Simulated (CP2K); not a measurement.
**C4H10S (1-butanethiol) at AM1**

What is the vertical singlet–triplet gap of C4H10S (1-butanethiol) at AM1? 

The calculation is run with CP2K 2026.2.

3 further runs of the same task are left out: 1 that didn't finish, 2 set aside as unsound or not needed.

### Step 1. The system as given

The species is C4H10S (15 atoms), meant as a singlet with charge 0. SMILES: `CCCCS`. The coordinates come from a PBE0-D4/def2-TZVP relaxation. This is one conformer, not always the lowest.

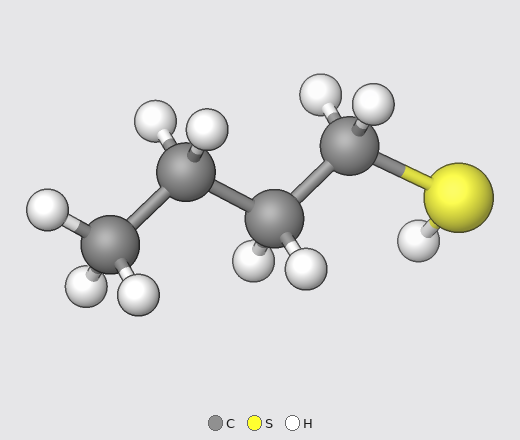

Viewed from a chosen angle; carbon grey, sulfur yellow, hydrogen white.

### Step 2. The energy at AM1

molecule.xyz

```xyz
15

C     -2.177500     0.034500     0.146000
C     -0.850100     0.015500    -0.592000
C      0.344200     0.092700     0.347100
C      1.667600     0.064700    -0.391700
S      3.123200     0.226900     0.673800
H     -2.257200    -0.810900     0.834800
H     -3.021300    -0.019300    -0.545300
H     -2.287200     0.949500     0.734500
H     -0.777800    -0.895400    -1.197500
H     -0.808900     0.852900    -1.298100
H      0.307500    -0.744500     1.054000
H      0.289500     1.004100     0.951200
H      1.740500     0.912500    -1.078900
H      1.763200    -0.840700    -0.995600
H      2.922200    -0.893000     1.387000
```

qs.inp

```
&GLOBAL
  PROJECT_NAME qs
  RUN_TYPE ENERGY
  PRINT_LEVEL MEDIUM
&END GLOBAL

&FORCE_EVAL
  METHOD Quickstep
  &DFT
    &QS
      METHOD AM1
      EPS_DEFAULT 1.0E-10
      &SE
        &COULOMB
          CUTOFF [angstrom] 50
          RC_RANGE [angstrom] 0
        &END COULOMB
        &EXCHANGE
          CUTOFF [angstrom] 50
          RC_RANGE [angstrom] 0
        &END EXCHANGE
      &END SE
    &END QS
    &POISSON
      PERIODIC NONE
      POISSON_SOLVER ANALYTIC
    &END POISSON
    &SCF
      SCF_GUESS ATOMIC
      EPS_SCF 1.0E-06
      MAX_SCF 40
      &OT
        MINIMIZER DIIS
        PRECONDITIONER FULL_ALL
      &END OT
      &OUTER_SCF
        EPS_SCF 1.0E-06
        MAX_SCF 8
      &END OUTER_SCF
    &END SCF
    &PRINT
      &MOMENTS
        PERIODIC F
        REFERENCE COM
        MAX_MOMENT 1
      &END MOMENTS
      &MO_CUBES
        NLUMO 5
        NHOMO -1
        WRITE_CUBE F
      &END MO_CUBES
      &HIRSHFELD OFF
      &END HIRSHFELD
    &END PRINT
  &END DFT
  &SUBSYS
    &CELL
      ABC 16.1 11.9 12.7
      PERIODIC NONE
    &END CELL
    &TOPOLOGY
      COORD_FILE_NAME molecule.xyz
      COORD_FILE_FORMAT XYZ
      &CENTER_COORDINATES
      &END CENTER_COORDINATES
    &END TOPOLOGY
  &END SUBSYS
&END FORCE_EVAL
```

Started as:

```
$ OMP_NUM_THREADS=1 cp2k.psmp -i qs.inp -o qs.out
```

The program printed:

```text
CP2K| version string:                                       CP2K version 2026.2
 CP2K| Input file name                                                    qs.inp

 GLOBAL| Basis set file name                                           BASIS_SET
 GLOBAL| Potential file name                                           POTENTIAL
 GLOBAL| Coordinate file name                                       molecule.xyz
 GLOBAL| Method name                                                        CP2K
 GLOBAL| Project name                                                         qs
 GLOBAL| Run type                                                         ENERGY
 GLOBAL| FFT library                                                       FFTW3
 GLOBAL| Diagonalization library                                       ScaLAPACK
 GLOBAL| Global print level                                               MEDIUM
 GLOBAL| Total number of message passing processes                             1
 GLOBAL| Number of threads for this process                                    1
 GLOBAL| CPU model name                                 Intel(R) Xeon(R) 6975P-C

 CELL| Volume [angstrom^3]:                                          2433.193000
 CELL| Vector a [angstrom]:      16.100     0.000     0.000   |a| =    16.100000
 CELL| Vector b [angstrom]:       0.000    11.900     0.000   |b| =    11.900000
 CELL| Vector c [angstrom]:       0.000     0.000    12.700   |c| =    12.700000
 CELL| Angle (b,c), alpha [degree]:                                    90.000000
 CELL| Angle (a,c), beta  [degree]:                                    90.000000
 CELL| Angle (a,b), gamma [degree]:                                    90.000000
 CELL| Numerically orthorhombic:                                             YES
 CELL| Periodicity                                                          NONE

 GENERATE|  Preliminary Number of Bonds generated:                             0
 GENERATE|  Achieved consistency in connectivity generation.

                                   2008 - 2015

 SEMIEMPIRICAL|                             Coulomb Integral cutoff/taper values
 SEMIEMPIRICAL| Cutoff [a.u.]                                             94.486
 SEMIEMPIRICAL| Taper  [a.u.]                                             94.486
 SEMIEMPIRICAL| Range  [a.u.]                                              0.000

 SEMIEMPIRICAL|                            Exchange Integral cutoff/taper values
 SEMIEMPIRICAL| Cutoff [a.u.]                                             94.486
 SEMIEMPIRICAL| Taper  [a.u.]                                             94.486
 SEMIEMPIRICAL| Range  [a.u.]                                              0.000

 ATOMIC KIND INFORMATION

  1. Atomic kind: C                                     Number of atoms:       4

     Orbital Basis Set                                             Carbon_STO-6G

       Number of orbital shell sets:                                           2
       Number of orbital shells:                                               2
       Number of primitive Cartesian functions:                               12
       Number of Cartesian basis functions:                                    4
       Number of spherical basis functions:                                    4
       Norm type:                                                              2

     AE Potential information for                                         Carbon
       Gaussian exponent of the core charge distribution:               3.373250
       Electronic configuration (s p d ...):                       2   2   0   0

  2. Atomic kind: S                                     Number of atoms:       1

     Orbital Basis Set                                             Sulfur_STO-6G

       Number of orbital shell sets:                                           2
       Number of orbital shells:                                               2
       Number of primitive Cartesian functions:                               12
       Number of Cartesian basis functions:                                    4
       Number of spherical basis functions:                                    4
       Norm type:                                                              2

     AE Potential information for                                         Sulfur
       Gaussian exponent of the core charge distribution:               1.922338
       Electronic configuration (s p d ...):                       2   4   0   0

  3. Atomic kind: H                                     Number of atoms:      10

     Orbital Basis Set                                           Hydrogen_STO-6G

       Number of orbital shell sets:                                           1
       Number of orbital shells:                                               1
       Number of primitive Cartesian functions:                                6
       Number of Cartesian basis functions:                                    1
       Number of spherical basis functions:                                    1
       Norm type:                                                              2

     AE Potential information for                                       Hydrogen
       Gaussian exponent of the core charge distribution:              12.500000
       Electronic configuration (s p d ...):                       1   0   0   0

 MOLECULE KIND INFORMATION

 All atoms are their own molecule, skipping detailed information

 TOTAL NUMBERS AND MAXIMUM NUMBERS

  Total number of            - Atomic kinds:                                   3
                             - Atoms:                                         15
                             - Shell sets:                                    20
                             - Shells:                                        20
                             - Primitive Cartesian functions:                120
                             - Cartesian basis functions:                     30
                             - Spherical basis functions:                     30

  Maximum angular momentum of the orbital basis functions:                     1

 MODULE QUICKSTEP: ATOMIC COORDINATES IN ANGSTROM

   Atom Kind Element         X             Y             Z       Z(eff)     Mass
      1    1 C     6      5.821550      5.930150      6.451550   4.0000  12.0107
      2    1 C     6      7.148950      5.911150      5.713550   4.0000  12.0107
      3    1 C     6      8.343250      5.988350      6.652650   4.0000  12.0107
      4    1 C     6      9.666650      5.960350      5.913850   4.0000  12.0107
      5    2 S    16     11.122250      6.122550      6.979350   6.0000  32.0650
      6    3 H     1      5.741850      5.084750      7.140350   1.0000   1.0079
[... 7 lines of this table left out ...]
     14    3 H     1      9.762250      5.054950      5.309950   1.0000   1.0079
     15    3 H     1     10.921250      5.002650      7.692550   1.0000   1.0079

 SCF PARAMETERS         Density guess:                                    ATOMIC
                        --------------------------------------------------------
                        max_scf:                                              40
                        max_scf_history:                                       0
                        max_diis:                                              4
                        --------------------------------------------------------
                        eps_scf:                                        1.00E-06
                        eps_scf_history:                                0.00E+00
                        eps_diis:                                       0.00E+00
                        eps_eigval:                                     1.00E-05
                        --------------------------------------------------------
                        level_shift [a.u.]:                             0.000000
                        --------------------------------------------------------
                        Outer loop SCF in use
                        No variables optimised in outer loop
                        eps_scf                                         1.00E-06
                        max_scf                                                8
                        No outer loop optimization
                        step_size                                       5.00E-01

 PW_GRID| Information for grid number                                          1
 PW_GRID| Cutoff [a.u.]                                                      1.0
 PW_GRID| spherical cutoff:                                                   NO
 PW_GRID|   Bounds   1             -7       7                Points:          15
 PW_GRID|   Bounds   2             -6       5                Points:          12
 PW_GRID|   Bounds   3             -6       5                Points:          12
 PW_GRID| Volume element (a.u.^3)   7.602         Volume (a.u.^3)     16420.0005
 PW_GRID| Grid span                                                    FULLSPACE

 POISSON| Solver                                                        ANALYTIC
 POISSON| Periodicity                                                       NONE

 Extrapolation method: initial_guess

 Number of electrons:                                                         32
 Number of occupied orbitals:                                                 16
 Number of molecular orbitals:                                                16

 Number of orbital functions:                                                 30
 Number of independent orbital functions:                                     30

 SCF WAVEFUNCTION OPTIMIZATION

  ----------------------------------- OT ---------------------------------------
  Minimizer      : DIIS                : direct inversion
                                         in the iterative subspace
                                         using   7 DIIS vectors
                                         safer DIIS on
  Preconditioner : FULL_ALL            : diagonalization, state selective
  Precond_solver : DEFAULT
  stepsize       :    0.15000000                  energy_gap     :    0.08000000
  eps_taylor     :   0.10000E-15                  max_taylor     :             4
  ----------------------------------- OT ---------------------------------------

  Step     Update method      Time    Convergence         Total energy    Change
  ------------------------------------------------------------------------------
     1 OT DIIS     0.15E+00    0.0     0.31731925       -24.0422892018 -2.40E+01
     2 OT DIIS     0.15E+00    0.0     0.31911585       -26.7567951116 -2.71E+00
     3 OT DIIS     0.15E+00    0.0     0.28228108       -28.9983094047 -2.24E+00
     4 OT DIIS     0.15E+00    0.0     0.14400289       -29.9886424638 -9.90E-01
     5 OT DIIS     0.15E+00    0.0     0.15066727       -30.3779968088 -3.89E-01
     6 OT DIIS     0.15E+00    0.0     0.10877826       -30.6893075040 -3.11E-01
[... 32 lines of this table left out ...]
    39 OT DIIS     0.15E+00    0.0     0.00060969       -31.0528884200 -3.23E-05
    40 OT DIIS     0.15E+00    0.0     0.00053455       -31.0529175569 -2.91E-05

  Leaving inner SCF loop after reaching    40 steps.

  Core-core repulsion energy [eV]:                           2442.57069238562872
  Core Hamiltonian energy [eV]:                             -1289.94205987878695
  Two-electron integral energy [eV]:                        -3995.24298402664454
  Electronic energy [eV]:                                   -3287.56355189210944

  Total energy [eV]:                                         -844.99285950648050

  Atomic reference energy [eV]:                               844.07454383944093
  Heat of formation [kcal/mol]:                               -21.17686404238627

  outer SCF iter =    1 RMS gradient =   0.53E-03 energy =        -31.0529175569

  ----------------------------------- OT ---------------------------------------
  Minimizer      : DIIS                : direct inversion
                                         in the iterative subspace
                                         using   7 DIIS vectors
                                         safer DIIS on
  Preconditioner : FULL_ALL            : diagonalization, state selective
  Precond_solver : DEFAULT
  stepsize       :    0.15000000                  energy_gap     :    0.08000000
  eps_taylor     :   0.10000E-15                  max_taylor     :             4
  ----------------------------------- OT ---------------------------------------

  Step     Update method      Time    Convergence         Total energy    Change
  ------------------------------------------------------------------------------
     1 OT DIIS     0.15E+00    0.0     0.00195172       -31.0529430411 -2.55E-05
     2 OT DIIS     0.15E+00    0.0     0.00118553       -31.0531626920 -2.20E-04
     3 OT DIIS     0.15E+00    0.0     0.00025782       -31.0532961051 -1.33E-04
     4 OT DIIS     0.15E+00    0.0     0.00004658       -31.0533034605 -7.36E-06
     5 OT DIIS     0.15E+00    0.0     0.00000928       -31.0533036886 -2.28E-07
     6 OT DIIS     0.15E+00    0.0     0.00000392       -31.0533036965 -7.88E-09
     7 OT DIIS     0.15E+00    0.0     0.00000108       -31.0533036981 -1.59E-09
     8 OT DIIS     0.15E+00    0.0     0.00000020       -31.0533036982 -1.26E-10

  *** SCF run converged in     8 steps ***

  Core-core repulsion energy [eV]:                           2442.57069238562872
  Core Hamiltonian energy [eV]:                             -1289.99161166809495
  Two-electron integral energy [eV]:                        -3995.16489532879723
  Electronic energy [eV]:                                   -3287.57405933249356

  Total energy [eV]:                                         -845.00336694686473

  Atomic reference energy [eV]:                               844.07454383944093
  Heat of formation [kcal/mol]:                               -21.41917139315530

  outer SCF iter =    2 RMS gradient =   0.20E-06 energy =        -31.0533036982
  outer SCF loop converged in   2 iterations or   48 steps

 POPULATION ANALYSIS

  # Atom   Element   Kind        Atomic population                    Net charge
       1      C         1                 4.206917                     -0.206917
       2      C         1                 4.153475                     -0.153475
       3      C         1                 4.157110                     -0.157110
       4      C         1                 4.234247                     -0.234247
       5      S         2                 6.050325                     -0.050325
       6      H         3                 0.928859                      0.071141
[... 7 lines of this table left out ...]
      14      H         3                 0.901028                      0.098972
      15      H         3                 0.961494                      0.038506
 # Total charge                          32.000000                     -0.000000

 SE_DIPOLE| Dipole type                                             non-periodic
 SE_DIPOLE| Moment [a.u.]           0.66075441       0.41434129       0.12085443
 SE_DIPOLE| Moment [Debye]          1.67947002       1.05315041       0.30718128
 SE_DIPOLE| Derivative [a.u.]       0.00000000       0.00000000       0.00000000

 *** WARNING in qs_scf_post_se.F:140 :: Printing of MO cube files not ***
 *** implemented for Semi-Empirical method.                           ***

 ENERGY| Total FORCE_EVAL ( QS ) energy [hartree]            -31.053303698234004

 MEMORY| Estimated peak process memory [MiB]                                 188

 -------------------------------------------------------------------------------
 ----                             MULTIGRID INFO                            ----
 -------------------------------------------------------------------------------
 total grid count     :           930              cutoff [a.u.]            1.00

 -------------------------------------------------------------------------------
 -                                                                             -
 -                                T I M I N G                                  -
 -                                                                             -
 -------------------------------------------------------------------------------
 SUBROUTINE                       CALLS  ASD         SELF TIME        TOTAL TIME
                                MAXIMUM       AVERAGE  MAXIMUM  AVERAGE  MAXIMUM
 CP2K                                 1  1.0    0.003    0.003    0.287    0.287
 qs_energies                          1  2.0    0.000    0.000    0.279    0.279
 scf_env_do_scf                       1  3.0    0.000    0.000    0.276    0.276
 scf_env_do_scf_inner_loop           48  4.0    0.002    0.002    0.267    0.267
 qs_scf_new_mos                      48  5.0    0.000    0.000    0.238    0.238
 qs_scf_loop_do_ot                   48  6.0    0.000    0.000    0.238    0.238
 ot_scf_mini                         48  7.0    0.000    0.000    0.226    0.226
 dbcsr_multiply_generic            1043 10.3    0.012    0.012    0.203    0.203
 ot_mini                             48  8.0    0.000    0.000    0.149    0.149
 qs_ot_get_derivative                48  9.0    0.000    0.000    0.116    0.116
 make_m2s                          2086 11.3    0.006    0.006    0.103    0.103
 qs_ot_get_derivative_diag           39 10.0    0.000    0.000    0.076    0.076
 make_images                       2086 12.3    0.015    0.015    0.064    0.064
 qs_ot_get_p                         50  7.9    0.000    0.000    0.059    0.059
 multiply_cannon                   1043 11.3    0.021    0.021    0.043    0.043
 -------------------------------------------------------------------------------

 -------------------------------------------------------------------------------
```

It took 1.1 s on 1 thread of Intel Xeon 6975P-C (Granite Rapids), shared host; peak memory 0.19 GiB.

(Continued in part 2 of 2.)
